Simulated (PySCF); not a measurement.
# NMR shielding calculation of C8H12

C8H12, computed with GIAO wB97X-D/pcSseg-1 NMR shielding, non-relativistic, gas phase (PySCF 2.14.0).

The geometry comes from this level: GFN2-xTB. Figures and captions count atoms from 1; the log counts them from 0 in places.

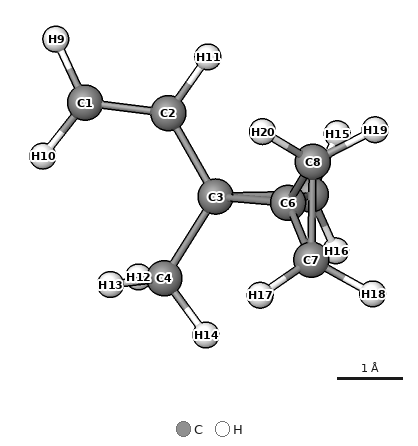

The structure as given in the input (ball-and-stick view, seen at a tilt; atoms are numbered from 1 in the order of the input). Bond lengths as drawn: C–C 1.32 to 1.53 Å and C–H 1.08 to 1.09 Å.

Key numbers

```json
{"quantity": "outcome", "value": "converged"}
{"quantity": "total energy", "value": "−311.840063 hartree"}
{"quantity": "HOMO", "value": "−8.63 eV"}
{"quantity": "LUMO", "value": "2.27 eV"}
{"quantity": "dipole moment", "value": "0.53 D"}
{"quantity": "isotropic shielding, C", "value": "32.2 to 180.5 ppm"}
{"quantity": "isotropic shielding, H", "value": "26.0 to 31.2 ppm"}
{"quantity": "hardware", "value": "1 CPU thread, shared host"}
{"quantity": "wall time", "value": "40 s"}
{"quantity": "peak memory", "value": "0.93 GiB"}
```

Remarks

Settings chosen away from the usual ones: wB97X-D/pcSseg-1.

Input file
```
{"job": {"kind": "nmr", "xc": "wB97X-D", "basis": "pcSseg-1", "pop": true}, "charge": 0, "multiplicity": 1}
C     -2.327995     1.448433    -0.308127
C     -1.099348     1.076247    -0.628060
C     -0.452348    -0.200670    -0.267657
C     -1.258428    -1.178316     0.558092
C      0.521634    -0.781798    -1.294468
C      1.024117    -0.167813    -0.050360
C      1.958759    -0.519200     1.039135
C      2.044965     0.824428     0.347043
H     -2.718560     2.405178    -0.610098
H     -2.994912     0.824604     0.260803
H     -0.471021     1.745523    -1.203435
H     -2.151676    -1.490927     0.020186
H     -1.560788    -0.720892     1.498663
H     -0.660731    -2.058713     0.782149
H      0.656415    -0.251502    -2.226802
H      0.559308    -1.857062    -1.396539
H      1.584353    -0.545617     2.052558
H      2.733904    -1.246901     0.843524
H      2.879176     1.005984    -0.316100
H      1.728029     1.699693     0.896457
```

The first line tells a small driver script what to run in PySCF; the rest is the geometry in Å.

Launch command:
```bash
OMP_NUM_THREADS=1 python <driver script> task.json out
```

The program's output
```
coarse grid: 16128 points
cycle   1  E = -311.7559494572  dE =  1.657e+00  |g| = 2.946e-01  |ddm| = 3.985e+00
cycle   2  E = -311.7775140744  dE = -2.156e-02  |g| = 1.672e-01  |ddm| = 4.407e-01
cycle   3  E = -311.7842536580  dE = -6.740e-03  |g| = 3.406e-02  |ddm| = 1.432e-01
cycle   4  E = -311.7845504389  dE = -2.968e-04  |g| = 1.540e-02  |ddm| = 5.467e-02
cycle   5  E = -311.7846086507  dE = -5.821e-05  |g| = 2.348e-03  |ddm| = 1.657e-02
cycle   6  E = -311.7846105536  dE = -1.903e-06  |g| = 9.304e-04  |ddm| = 4.455e-03
final grid: 154128 points
cycle   7  E = -311.8400520282  dE = -3.168e-04  |g| = 6.079e-03  |ddm| = 6.162e-02
cycle   8  E = -311.8400580639  dE = -6.036e-06  |g| = 4.738e-03  |ddm| = 1.573e-02
cycle   9  E = -311.8400632827  dE = -5.219e-06  |g| = 7.886e-04  |ddm| = 5.003e-03
cycle  10  E = -311.8400634258  dE = -1.431e-07  |g| = 4.515e-04  |ddm| = 1.591e-03
cycle  11  E = -311.8400634752  dE = -4.934e-08  |g| = 6.800e-05  |ddm| = 4.727e-04
cycle  12  E = -311.8400634764  dE = -1.225e-09  |g| = 3.132e-05  |ddm| = 1.221e-04
cycle  13  E = -311.8400634767  dE = -3.088e-10  |g| = 5.113e-06  |ddm| = 5.140e-05
```

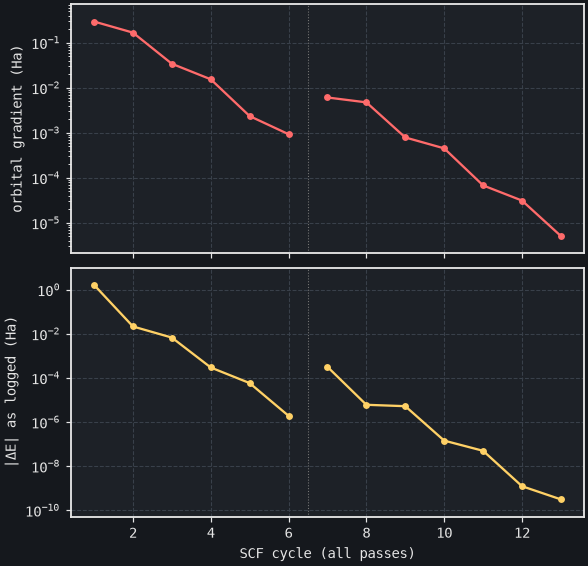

Convergence of the self-consistent field: orbital gradient and size of the energy change against the SCF cycle. The dotted line marks the change from a coarse to the final integration grid. The first 6 cycles use a coarse grid, the final grid takes over at cycle 7, and the field converges after 13 cycles in all.

```
converged SCF energy = -311.8400634767

GIAO shielding tensors (ppm)
atom      isotropic    diamagn.    paramagn.     s11        s22        s33       span
  0 C       69.849     255.131    -185.282    -44.785     84.349    169.983    214.768
  1 C       32.205     251.918    -219.712    -91.678     47.344    140.949    232.627
  2 C      160.813     253.118     -92.305    126.764    154.211    201.462     74.698
  3 C      166.429     245.433     -79.004    152.646    160.953    185.686     33.040
  4 C      163.277     253.789     -90.511    134.678    165.414    189.741     55.063
  5 C      162.333     255.717     -93.385    100.957    187.988    198.054     97.097
  6 C      180.543     252.744     -72.201    154.341    175.203    212.086     57.745
  7 C      179.029     252.408     -73.379    153.253    174.764    209.071     55.818
  8 H       26.524      29.010      -2.486     23.479     25.175     30.920      7.441
  9 H       26.590      32.562      -5.972     22.861     24.836     32.073      9.212
 10 H       26.009      33.224      -7.215     22.822     23.698     31.507      8.685
 11 H       30.161      30.368      -0.207     26.162     26.920     37.401     11.240
 12 H       30.459      31.679      -1.220     26.914     27.273     37.191     10.277
 13 H       31.168      31.466      -0.298     25.943     30.287     37.274     11.330
 14 H       30.964      33.602      -2.638     25.267     28.261     39.364     14.098
 15 H       30.945      33.637      -2.692     25.298     28.557     38.980     13.682
 16 H       31.058      32.242      -1.184     25.320     28.235     39.619     14.299
 17 H       31.144      30.651       0.493     25.353     27.020     41.059     15.706
 18 H       31.060      30.602       0.458     25.275     26.996     40.909     15.635
 19 H       31.002      32.106      -1.104     25.354     28.039     39.613     14.259
```

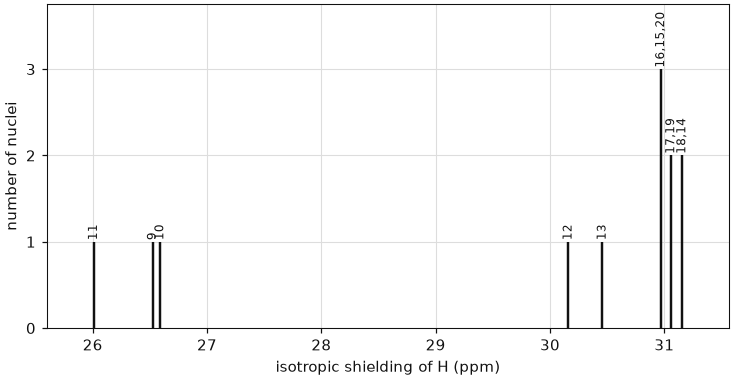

Isotropic shieldings of the hydrogen nuclei in this fixed geometry, labelled by atom number; shielding grows to the right, so chemical shift grows to the left. The least shielded is H11 (26.0 ppm), the most shielded H14 (31.2 ppm).

Hardware used: one thread of Intel Xeon at 2.6 GHz. The machine was shared with other jobs.
